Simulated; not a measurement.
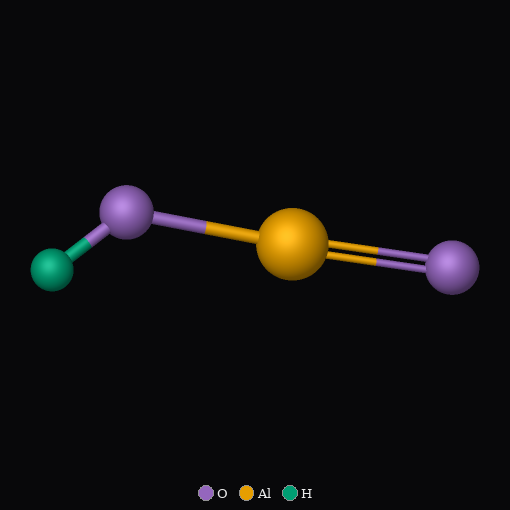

The computed structure is the end point of a PBE0-D4/def2-TZVP optimisation. No frequency run is at hand to confirm it as a minimum. Method: RKS PBE0-D4/def2-TZVPP.

What does the calculation give?

The species is AlHO₂ (`[O]=[Al][OH]`).
- HOMO energy (Kohn–Sham orbital): −7.51 eV
- LUMO energy (Kohn–Sham orbital): −2.29 eV
- HOMO–LUMO gap: 5.23 eV

Timing: the PBE0-D4/def2-TZVPP run behind this (4 atoms in its input) needed 1.2 s (wall time) on 2 threads of Intel Xeon Platinum 8175M. The host was shared, and the program was a development build.
